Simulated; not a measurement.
# WSeS: vibrational heat capacity

A single layer of WSeS with a hexagonal cell, 3.2 Å from its lowest to its highest nuclei, with a = 3.207 Å in the plane. The phonons behind the curve were computed with PBEsol by density-functional perturbation theory on 6 × 6 × 1 wavevectors (a plane-wave cutoff of 420 eV and 12 × 12 × 1 k-points).

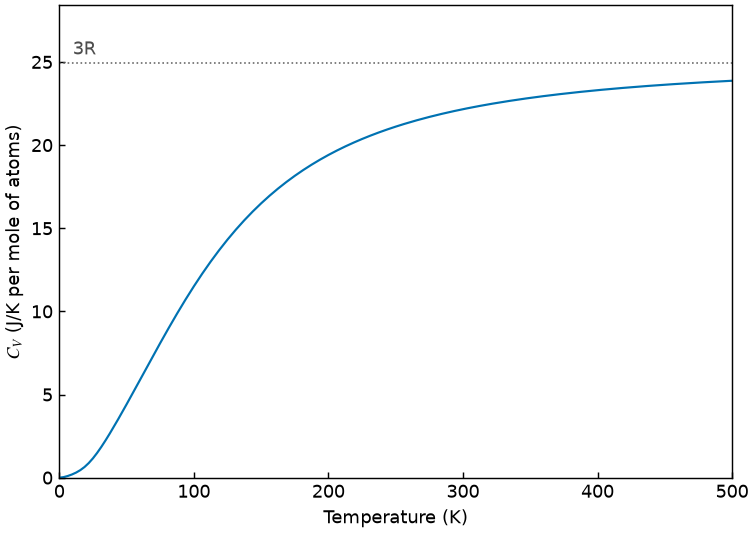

At 300 K the heat capacity is 22.1 J/K per mole of atoms, 89 % of the classical 3R = 24.9. Half of 3R is reached at 108 K and 90 % at 319 K. The highest phonon frequency is 419 cm⁻¹, which corresponds to 603 K: far below that temperature the stiffest modes are hardly excited. The calculation is harmonic and at constant volume, so a measured heat capacity at constant pressure lies somewhat higher at high temperature.

The run (DFPT phonons, PBEsol, WSeS, 3 atoms, k-mesh 12×12×1, cutoff 420 eV, q-mesh 6×6×1) took 7.7 min on 8 threads of Arm Neoverse V1, shared host.
